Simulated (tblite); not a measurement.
**C₆H₉NO₂Si: geometry relaxation**

The run: geometry relaxation of C₆H₉NO₂Si, SMILES C=C[C@H]1C[C@H](C#N)O[SiH2]O1. Method and program: GFN2-xTB geometry optimisation, gas phase (tblite 0.8.0).

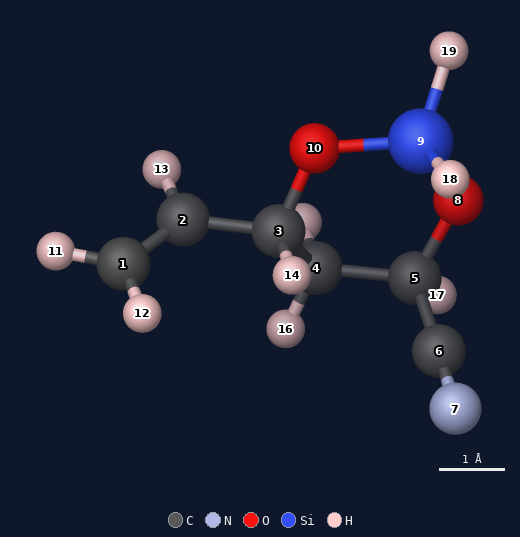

Fig. 1: The structure as given in the input (ball-and-stick view, seen at an oblique angle; atoms are numbered from 1 in the order of the input). Bond lengths as drawn: C–C 1.35 to 1.55 Å, C–H 1.08 to 1.10 Å, C–N 1.16 Å, C–O 1.43 Å, H–Si 1.47 to 1.48 Å and O–Si 1.65 to 1.66 Å.

## Input file
```
{"job": {"xc": "GFN2-xTB", "basis": "xTB", "kind": "relax"}, "charge": 0, "multiplicity": 1}
C      3.076100     0.129900    -0.274100
C      1.940000    -0.578300    -0.435100
C      0.601700    -0.175000     0.095200
C     -0.357400     0.122700    -1.090800
C     -1.757600     0.501200    -0.570700
C     -1.771000     1.857300     0.021100
N     -1.739700     2.922900     0.488600
O     -2.336400    -0.478300     0.287900
Si    -1.410000    -1.120100     1.510700
O      0.112000    -1.256500     0.887800
H      4.010800    -0.234000    -0.663400
H      3.071900     1.083000     0.248100
H      1.993700    -1.537700    -0.932300
H      0.710600     0.718400     0.723700
H     -0.460300    -0.786400    -1.688100
H      0.049800     0.904500    -1.714500
H     -2.411300     0.549100    -1.454200
H     -1.397400    -0.173100     2.641200
H     -1.935300    -2.440100     1.911500
```

The first line tells a small driver script what to run in tblite; the rest is the geometry in Å.

Run as:
```bash
OMP_NUM_THREADS=1 python <driver script> task.json out
```

## Log
```
step      E/eV     max force
  0    -823.03459    2.681
  1    -822.97251    7.325
  2    -823.12498    1.486
  3    -823.13806    1.620
  4    -823.16676    0.429
  5    -823.18011    0.365
  6    -823.19313    0.491
  7    -823.20335    0.279
  8    -823.21177    0.218
  9    -823.21905    0.239
 10    -823.22439    0.237
 11    -823.22857    0.173
 12    -823.23199    0.140
 13    -823.23471    0.159
 14    -823.23660    0.136
 15    -823.23800    0.094
 16    -823.23950    0.093
 17    -823.24127    0.141
 18    -823.24303    0.156
 19    -823.24459    0.111
 20    -823.24625    0.118
 21    -823.24846    0.140
 22    -823.25141    0.180
 23    -823.25466    0.151
 24    -823.25750    0.115
 25    -823.25986    0.103
 26    -823.26231    0.139
 27    -823.26496    0.150
 28    -823.26720    0.090
 29    -823.26871    0.069
 30    -823.26973    0.072
 31    -823.27075    0.080
 32    -823.27174    0.061
 33    -823.27248    0.068
 34    -823.27302    0.064
 35    -823.27351    0.054
 36    -823.27396    0.040
 37    -823.27427    0.042
 38    -823.27448    0.043
 39    -823.27467    0.036
 40    -823.27467    0.036
 41    -823.27476    0.035
 42    -823.27493    0.036
 43    -823.27497    0.090
 44    -823.27507    0.049
 45    -823.27516    0.023
 46    -823.27524    0.020
 47    -823.27531    0.023
 48    -823.27538    0.025
 49    -823.27545    0.019
 50    -823.27551    0.021
 51    -823.27557    0.018
 52    -823.27563    0.023
 53    -823.27569    0.018
 54    -823.27576    0.021
 55    -823.27583    0.022
 56    -823.27592    0.020
 57    -823.27600    0.021
 58    -823.27607    0.021
 59    -823.27614    0.024
 60    -823.27622    0.027
 61    -823.27632    0.021
 62    -823.27643    0.024
 63    -823.27653    0.024
 64    -823.27664    0.026
 65    -823.27675    0.025
 66    -823.27684    0.019
 67    -823.27693    0.021
 68    -823.27702    0.025
 69    -823.27712    0.026
 70    -823.27724    0.028
 71    -823.27736    0.026
 72    -823.27747    0.027
 73    -823.27759    0.026
 74    -823.27772    0.026
 75    -823.27783    0.023
 76    -823.27793    0.024
 77    -823.27805    0.027
 78    -823.27823    0.035
 79    -823.27846    0.038
 80    -823.27865    0.030
 81    -823.27877    0.026
 82    -823.27887    0.028
 83    -823.27897    0.026
 84    -823.27909    0.055
 85    -823.27921    0.026
 86    -823.27934    0.021
 87    -823.27939    0.022
 88    -823.27949    0.020
 89    -823.27954    0.017
 90    -823.27958    0.014
 91    -823.27961    0.014
 92    -823.27965    0.016
 93    -823.27969    0.013
 94    -823.27972    0.009
 95    -823.27973    0.009
 96    -823.27975    0.010
 97    -823.27977    0.010
 98    -823.27979    0.010
 99    -823.27981    0.009
100    -823.27982    0.009
101    -823.27983    0.011
102    -823.27985    0.012
103    -823.27987    0.015
104    -823.27989    0.013
105    -823.27992    0.017
106    -823.27994    0.042
107    -823.27997    0.041
108    -823.28001    0.020
109    -823.28004    0.016
110    -823.28006    0.016
111    -823.28009    0.013
112    -823.28010    0.009
113    -823.28011    0.009
114    -823.28012    0.009
115    -823.28014    0.010
116    -823.28015    0.009
117    -823.28016    0.006
118    -823.28016    0.007
119    -823.28017    0.008
120    -823.28018    0.007
121    -823.28019    0.006
122    -823.28019    0.007
123    -823.28020    0.008
124    -823.28021    0.007
125    -823.28022    0.004
126    -823.28022    0.005
127    -823.28023    0.005
128    -823.28023    0.005
129    -823.28024    0.005
130    -823.28024    0.006
131    -823.28025    0.005
132    -823.28025    0.003
```

## Trajectory as extended XYZ (Å, eV, eV/Å), 12 frames, from step=0 to step=132
```
19
Properties=species:S:1:pos:R:3:forces:R:3 step=0 energy=-823.03459
C     3.0761    0.1299   -0.2741   -1.4910  -0.5610  -0.0070
C     1.9400   -0.5783   -0.4351    1.6860   0.6810   0.2020
C     0.6017   -0.1750    0.0952   -0.0800  -0.3070  -0.3390
C    -0.3574    0.1227   -1.0908   -0.0320  -0.4190   0.9530
C    -1.7576    0.5012   -0.5707   -0.3910   0.2340   0.0850
C    -1.7710    1.8573    0.0211    0.3170   1.4470   0.8840
N    -1.7397    2.9229    0.4886   -0.1200  -2.4470  -1.0880
O    -2.3364   -0.4783    0.2879    0.7050   0.3970   0.1190
Si   -1.4100   -1.1201    1.5107    0.0080  -0.1140  -0.0250
O     0.1120   -1.2565    0.8878   -0.5320   0.4400   0.0690
H     4.0108   -0.2340   -0.6634   -0.0250   0.1030   0.0260
H     3.0719    1.0830    0.2481    0.0680  -0.2920  -0.1890
H     1.9937   -1.5377   -0.9323   -0.1840   0.0510   0.0120
H     0.7106    0.7184    0.7237   -0.1130   0.0110  -0.0330
H    -0.4603   -0.7864   -1.6881    0.0140  -0.0210   0.0800
H     0.0498    0.9045   -1.7145    0.0830   0.2960  -0.0670
H    -2.4113    0.5491   -1.4542   -0.2120   0.0550   0.0220
H    -1.3974   -0.1731    2.6412    0.0140  -0.0800  -0.1870
H    -1.9353   -2.4401    1.9115    0.2830   0.5230  -0.5160
19
Properties=species:S:1:pos:R:3:forces:R:3 step=12 energy=-823.23199
C     3.0533    0.1190   -0.2718    0.0020   0.0180  -0.0230
C     1.9519   -0.5896   -0.4249   -0.0610  -0.0240   0.0270
C     0.6057   -0.1789    0.0998   -0.0350   0.0190  -0.0120
C    -0.3604    0.0921   -1.0654   -0.0100   0.0230   0.0320
C    -1.7679    0.4859   -0.5754    0.0500   0.0040  -0.0290
C    -1.7278    1.8162    0.0111   -0.0560  -0.0340   0.0360
N    -1.7288    2.8558    0.4853    0.0680   0.0170   0.0120
O    -2.3257   -0.4364    0.3234    0.1220   0.0580   0.0380
Si   -1.3977   -1.0670    1.5248   -0.0250  -0.0150   0.0320
O     0.1097   -1.2173    0.9212   -0.0450   0.1240   0.0470
H     3.9998   -0.2118   -0.6630    0.0010  -0.0060  -0.0020
H     3.0529    1.0666    0.2415   -0.0100  -0.0060   0.0030
H     1.9602   -1.5461   -0.9294    0.0070   0.0200   0.0140
H     0.7026    0.7357    0.7054    0.0140  -0.0170  -0.0650
H    -0.4451   -0.8178   -1.6675    0.0090   0.0870   0.0560
H     0.0441    0.9072   -1.6720   -0.0400  -0.1150  -0.0410
H    -2.4538    0.5433   -1.4365    0.0230  -0.0440  -0.0180
H    -1.3932   -0.1407    2.6620   -0.0140  -0.0810  -0.0640
H    -1.8897   -2.4069    1.7239    0.0000  -0.0280  -0.0430
19
Properties=species:S:1:pos:R:3:forces:R:3 step=24 energy=-823.25750
C     3.0479    0.1204   -0.2767    0.0130   0.0290  -0.0640
C     1.9409   -0.5794   -0.4195   -0.0480  -0.0020   0.0180
C     0.6113   -0.1207    0.1014   -0.0550  -0.0480   0.0260
C    -0.3684    0.0777   -1.0601   -0.0030  -0.0110  -0.0200
C    -1.7645    0.4967   -0.5779    0.0120   0.0210  -0.0080
C    -1.6930    1.8297   -0.0009   -0.0620  -0.0500   0.0830
N    -1.6318    2.8486    0.5129    0.0210   0.0240  -0.0560
O    -2.3157   -0.4047    0.3424   -0.0350   0.0390  -0.0140
Si   -1.4049   -1.0812    1.5268   -0.0250   0.0100  -0.0090
O     0.1313   -1.1012    0.9934    0.0150  -0.0580   0.0800
H     3.9886   -0.2184   -0.6722    0.0550   0.0040   0.0400
H     3.0375    1.0741    0.2255    0.0770  -0.0050  -0.0270
H     1.9268   -1.5475   -0.9006    0.0300   0.0330   0.0000
H     0.7342    0.8287    0.6449   -0.0420  -0.0220  -0.0350
H    -0.4789   -0.8693   -1.5918    0.0710  -0.0120  -0.0150
H     0.0289    0.8393   -1.7317   -0.0140  -0.0240  -0.0670
H    -2.4472    0.5197   -1.4430   -0.0140   0.0860   0.0450
H    -1.4819   -0.2553    2.7262   -0.0410  -0.0020   0.0410
H    -1.8710   -2.4480    1.5936    0.0430  -0.0130  -0.0160
19
Properties=species:S:1:pos:R:3:forces:R:3 step=36 energy=-823.27396
C     3.0559    0.1304   -0.2896   -0.0180   0.0060  -0.0200
C     1.9366   -0.5586   -0.4018    0.0360   0.0110  -0.0020
C     0.6044   -0.0829    0.1039    0.0300  -0.0080   0.0050
C    -0.3834    0.0453   -1.0609    0.0020  -0.0040   0.0110
C    -1.7596    0.5088   -0.5661   -0.0290  -0.0020   0.0160
C    -1.6446    1.8356    0.0159   -0.0030   0.0270  -0.0070
N    -1.5503    2.8670    0.4983    0.0070   0.0250   0.0060
O    -2.3261   -0.3814    0.3549   -0.0140  -0.0170   0.0090
Si   -1.4227   -1.0976    1.5232    0.0010  -0.0010  -0.0040
O     0.1354   -1.0034    1.0648    0.0200  -0.0260  -0.0070
H     3.9925   -0.2398   -0.6709   -0.0140  -0.0010   0.0130
H     3.0784    1.0998    0.1805    0.0050  -0.0020   0.0020
H     1.9245   -1.5335   -0.8684   -0.0180  -0.0140   0.0330
H     0.7221    0.8983    0.5866   -0.0020   0.0020  -0.0030
H    -0.5009   -0.9333   -1.5300   -0.0180  -0.0200   0.0070
H     0.0048    0.7529   -1.7941    0.0080   0.0200   0.0010
H    -2.4587    0.5732   -1.4142   -0.0130   0.0070  -0.0270
H    -1.6063   -0.3784    2.7793    0.0000  -0.0020  -0.0250
H    -1.8118   -2.4932    1.4812    0.0220   0.0010  -0.0060
19
Properties=species:S:1:pos:R:3:forces:R:3 step=48 energy=-823.27538
C     3.0555    0.1315   -0.2932    0.0200   0.0150   0.0030
C     1.9375   -0.5591   -0.4004   -0.0130  -0.0150   0.0090
C     0.6052   -0.0843    0.1050    0.0010   0.0040  -0.0060
C    -0.3856    0.0483   -1.0580   -0.0070  -0.0020   0.0050
C    -1.7640    0.5122   -0.5641    0.0060   0.0040   0.0040
C    -1.6495    1.8413    0.0156    0.0150  -0.0060   0.0000
N    -1.5471    2.8743    0.4934   -0.0060   0.0030  -0.0050
O    -2.3281   -0.3822    0.3550    0.0080   0.0080  -0.0050
Si   -1.4194   -1.1010    1.5184   -0.0100   0.0010  -0.0090
O     0.1386   -1.0138    1.0583   -0.0040   0.0070  -0.0060
H     3.9939   -0.2403   -0.6672   -0.0080  -0.0130  -0.0020
H     3.0786    1.1029    0.1725   -0.0100   0.0090  -0.0110
H     1.9221   -1.5418   -0.8505    0.0060   0.0030   0.0070
H     0.7203    0.8949    0.5923    0.0010  -0.0040   0.0040
H    -0.5085   -0.9317   -1.5240    0.0010   0.0030  -0.0050
H     0.0040    0.7555   -1.7918   -0.0040  -0.0030   0.0110
H    -2.4604    0.5772   -1.4160    0.0000  -0.0050   0.0120
H    -1.6051   -0.3761    2.7698    0.0030  -0.0010   0.0010
H    -1.7979   -2.4987    1.4774    0.0030  -0.0080  -0.0040
19
Properties=species:S:1:pos:R:3:forces:R:3 step=60 energy=-823.27622
C     3.0519    0.1348   -0.3005   -0.0060  -0.0030  -0.0050
C     1.9366   -0.5632   -0.3906    0.0270   0.0040  -0.0010
C     0.6031   -0.0864    0.1076    0.0170   0.0000   0.0050
C    -0.3858    0.0512   -1.0562    0.0140  -0.0040   0.0060
C    -1.7622    0.5165   -0.5600    0.0000  -0.0040  -0.0060
C    -1.6457    1.8472    0.0149    0.0090   0.0100   0.0000
N    -1.5464    2.8852    0.4823    0.0000   0.0000   0.0040
O    -2.3293   -0.3748    0.3597    0.0020  -0.0100   0.0000
Si   -1.4223   -1.1085    1.5144    0.0050  -0.0010   0.0090
O     0.1358   -1.0195    1.0561   -0.0100   0.0090  -0.0070
H     3.9907   -0.2473   -0.6622    0.0030   0.0040  -0.0100
H     3.0705    1.1196    0.1362   -0.0030   0.0050  -0.0010
H     1.9285   -1.5566   -0.8157   -0.0070  -0.0110   0.0050
H     0.7188    0.8907    0.5984   -0.0060   0.0070   0.0050
H    -0.5065   -0.9266   -1.5272   -0.0120   0.0040  -0.0010
H     0.0046    0.7620   -1.7860    0.0000  -0.0030   0.0080
H    -2.4594    0.5829   -1.4103   -0.0130  -0.0060  -0.0120
H    -1.6042   -0.3881    2.7694   -0.0080  -0.0170   0.0010
H    -1.7886   -2.5099    1.4622   -0.0130   0.0140   0.0000
19
Properties=species:S:1:pos:R:3:forces:R:3 step=72 energy=-823.27747
C     3.0468    0.1448   -0.3277    0.0080   0.0090  -0.0100
C     1.9413   -0.5724   -0.3680   -0.0020  -0.0060   0.0020
C     0.6054   -0.0898    0.1189    0.0000   0.0030   0.0090
C    -0.3778    0.0569   -1.0494   -0.0050  -0.0110   0.0020
C    -1.7556    0.5235   -0.5567   -0.0070   0.0020   0.0000
C    -1.6389    1.8575    0.0105    0.0040   0.0050  -0.0070
N    -1.5379    2.8991    0.4692    0.0020   0.0100   0.0130
O    -2.3266   -0.3608    0.3668   -0.0210  -0.0060  -0.0090
Si   -1.4309   -1.1217    1.5112   -0.0010   0.0030  -0.0030
O     0.1290   -1.0206    1.0645    0.0130  -0.0120   0.0080
H     3.9876   -0.2413   -0.6794    0.0040  -0.0070  -0.0130
H     3.0563    1.1521    0.0541   -0.0100   0.0130   0.0040
H     1.9425   -1.5886   -0.7354   -0.0060  -0.0080  -0.0100
H     0.7211    0.8870    0.6102   -0.0010   0.0130   0.0090
H    -0.5038   -0.9150   -1.5299    0.0140  -0.0220   0.0050
H     0.0168    0.7717   -1.7728    0.0050  -0.0020   0.0090
H    -2.4528    0.5838   -1.4082    0.0060   0.0070  -0.0080
H    -1.6214   -0.4387    2.7841   -0.0050   0.0110   0.0090
H    -1.8109   -2.5182    1.4306    0.0020  -0.0040  -0.0110
19
Properties=species:S:1:pos:R:3:forces:R:3 step=84 energy=-823.27909
C     3.0307    0.1617   -0.3771    0.0490   0.0190  -0.0170
C     1.9431   -0.5813   -0.3351   -0.0390  -0.0100   0.0140
C     0.6087   -0.0940    0.1527    0.0030   0.0040   0.0000
C    -0.3603    0.0538   -1.0272   -0.0220   0.0070   0.0060
C    -1.7417    0.5316   -0.5559   -0.0050   0.0130   0.0190
C    -1.6225    1.8673    0.0093   -0.0040   0.0040  -0.0170
N    -1.5218    2.9096    0.4670    0.0020  -0.0140   0.0030
O    -2.3311   -0.3430    0.3660    0.0100   0.0040  -0.0240
Si   -1.4518   -1.1342    1.5035   -0.0110   0.0100  -0.0220
O     0.1172   -1.0200    1.0931    0.0200  -0.0200   0.0080
H     3.9696   -0.2215   -0.7380   -0.0090  -0.0110  -0.0070
H     3.0262    1.1902   -0.0578   -0.0040   0.0250   0.0150
H     1.9519   -1.6159   -0.6452    0.0050  -0.0210  -0.0030
H     0.7252    0.8825    0.6449   -0.0020   0.0050  -0.0080
H    -0.4823   -0.9220   -1.5021    0.0010   0.0050  -0.0070
H     0.0481    0.7644   -1.7470    0.0030  -0.0130  -0.0080
H    -2.4260    0.5938   -1.4190    0.0170   0.0020   0.0290
H    -1.6582   -0.4875    2.7919   -0.0170   0.0090   0.0070
H    -1.8347   -2.5262    1.3685    0.0030  -0.0200   0.0120
19
Properties=species:S:1:pos:R:3:forces:R:3 step=96 energy=-823.27975
C     3.0249    0.1693   -0.3947   -0.0040  -0.0030   0.0000
C     1.9441   -0.5828   -0.3231    0.0060   0.0030  -0.0070
C     0.6094   -0.0967    0.1638    0.0010  -0.0020   0.0020
C    -0.3551    0.0521   -1.0205    0.0090   0.0000   0.0020
C    -1.7351    0.5366   -0.5545    0.0050  -0.0050  -0.0030
C    -1.6145    1.8709    0.0125   -0.0020  -0.0030   0.0010
N    -1.5141    2.9125    0.4715    0.0050  -0.0020   0.0050
O    -2.3303   -0.3410    0.3597   -0.0050  -0.0060   0.0010
Si   -1.4591   -1.1391    1.4982   -0.0030  -0.0020   0.0070
O     0.1143   -1.0230    1.1024   -0.0090   0.0040  -0.0010
H     3.9595   -0.2155   -0.7641    0.0060   0.0000   0.0030
H     3.0175    1.2031   -0.0907   -0.0040   0.0020  -0.0040
H     1.9593   -1.6231   -0.6157   -0.0010   0.0000   0.0020
H     0.7239    0.8807    0.6550    0.0000  -0.0010   0.0000
H    -0.4800   -0.9247   -1.4927    0.0000   0.0070  -0.0030
H     0.0611    0.7565   -1.7418   -0.0030  -0.0020  -0.0040
H    -2.4153    0.6039   -1.4193    0.0000   0.0030  -0.0020
H    -1.6864   -0.4962    2.7858    0.0000   0.0020  -0.0010
H    -1.8339   -2.5341    1.3606    0.0010   0.0030   0.0010
19
Properties=species:S:1:pos:R:3:forces:R:3 step=108 energy=-823.28001
C     3.0215    0.1716   -0.4012    0.0020   0.0070   0.0000
C     1.9445   -0.5849   -0.3195    0.0040  -0.0040  -0.0050
C     0.6092   -0.0969    0.1650    0.0060  -0.0030  -0.0050
C    -0.3530    0.0520   -1.0212    0.0080   0.0000   0.0000
C    -1.7337    0.5351   -0.5557    0.0030  -0.0020  -0.0050
C    -1.6093    1.8645    0.0221   -0.0020  -0.0170  -0.0100
N    -1.5013    2.9020    0.4886   -0.0010   0.0090   0.0110
O    -2.3324   -0.3497    0.3490   -0.0070   0.0020   0.0050
Si   -1.4638   -1.1369    1.4973    0.0020  -0.0060   0.0010
O     0.1103   -1.0198    1.1049    0.0000   0.0070  -0.0010
H     3.9589   -0.2118   -0.7656   -0.0030  -0.0010  -0.0020
H     3.0075    1.2093   -0.1107    0.0020  -0.0030   0.0020
H     1.9638   -1.6280   -0.6023   -0.0050   0.0050   0.0110
H     0.7256    0.8812    0.6549   -0.0050  -0.0050  -0.0050
H    -0.4765   -0.9240   -1.4956   -0.0030   0.0040   0.0050
H     0.0623    0.7571   -1.7421    0.0050   0.0030   0.0020
H    -2.4108    0.6103   -1.4219   -0.0060   0.0060  -0.0030
H    -1.6999   -0.4885    2.7806    0.0060   0.0050  -0.0030
H    -1.8328   -2.5334    1.3659   -0.0040  -0.0050   0.0000
19
Properties=species:S:1:pos:R:3:forces:R:3 step=120 energy=-823.28018
C     3.0175    0.1747   -0.4116    0.0050   0.0030  -0.0040
C     1.9458   -0.5868   -0.3110   -0.0030   0.0000   0.0010
C     0.6092   -0.0974    0.1681   -0.0010   0.0000   0.0000
C    -0.3494    0.0521   -1.0210   -0.0020   0.0020  -0.0020
C    -1.7312    0.5352   -0.5579   -0.0020  -0.0010   0.0020
C    -1.6049    1.8603    0.0293    0.0000  -0.0020  -0.0030
N    -1.4940    2.8928    0.5062   -0.0050  -0.0010   0.0010
O    -2.3342   -0.3533    0.3408    0.0020  -0.0020   0.0010
Si   -1.4687   -1.1378    1.4937    0.0000   0.0000   0.0020
O     0.1068   -1.0179    1.1079    0.0010  -0.0030  -0.0010
H     3.9555   -0.2089   -0.7737    0.0010  -0.0050   0.0010
H     2.9984    1.2174   -0.1401   -0.0010   0.0030   0.0000
H     1.9691   -1.6354   -0.5712    0.0010   0.0000  -0.0010
H     0.7235    0.8818    0.6560    0.0010  -0.0030   0.0020
H    -0.4724   -0.9228   -1.4973   -0.0010  -0.0020   0.0030
H     0.0689    0.7582   -1.7390    0.0020   0.0040  -0.0030
H    -2.4067    0.6170   -1.4248    0.0040   0.0030  -0.0020
H    -1.7057   -0.4854    2.7749   -0.0010   0.0000   0.0000
H    -1.8374   -2.5347    1.3631   -0.0020   0.0030   0.0010
19
Properties=species:S:1:pos:R:3:forces:R:3 step=132 energy=-823.28025
C     3.0185    0.1749   -0.4143   -0.0020  -0.0020   0.0000
C     1.9468   -0.5865   -0.3099    0.0020  -0.0010   0.0000
C     0.6097   -0.0977    0.1681   -0.0010  -0.0010   0.0000
C    -0.3480    0.0529   -1.0217    0.0020   0.0000   0.0000
C    -1.7302    0.5353   -0.5592    0.0010  -0.0010  -0.0010
C    -1.6070    1.8581    0.0331   -0.0020   0.0000   0.0010
N    -1.5021    2.8880    0.5169    0.0000   0.0020   0.0000
O    -2.3340   -0.3562    0.3361    0.0010  -0.0010   0.0010
Si   -1.4694   -1.1361    1.4928    0.0010  -0.0010   0.0020
O     0.1062   -1.0204    1.1055   -0.0020   0.0020   0.0000
H     3.9562   -0.2115   -0.7739    0.0010  -0.0010  -0.0030
H     2.9999    1.2190   -0.1480   -0.0020   0.0010   0.0020
H     1.9711   -1.6360   -0.5661    0.0010  -0.0020   0.0000
H     0.7234    0.8804    0.6582   -0.0010  -0.0010   0.0000
H    -0.4714   -0.9223   -1.4973    0.0020   0.0020   0.0000
H     0.0710    0.7587   -1.7399   -0.0010   0.0020   0.0020
H    -2.4039    0.6197   -1.4272   -0.0010   0.0000  -0.0020
H    -1.7050   -0.4785    2.7718    0.0000   0.0000  -0.0020
H    -1.8418   -2.5324    1.3676    0.0010   0.0020   0.0000
```

## Summary

- outcome: converged
- total energy: −823.2802 eV
- hardware: 1 CPU thread, shared host
- wall time: 1.2 s
- peak memory: 0.2 GiB

Hardware: one thread of Arm Neoverse V1. The machine was shared with other jobs.
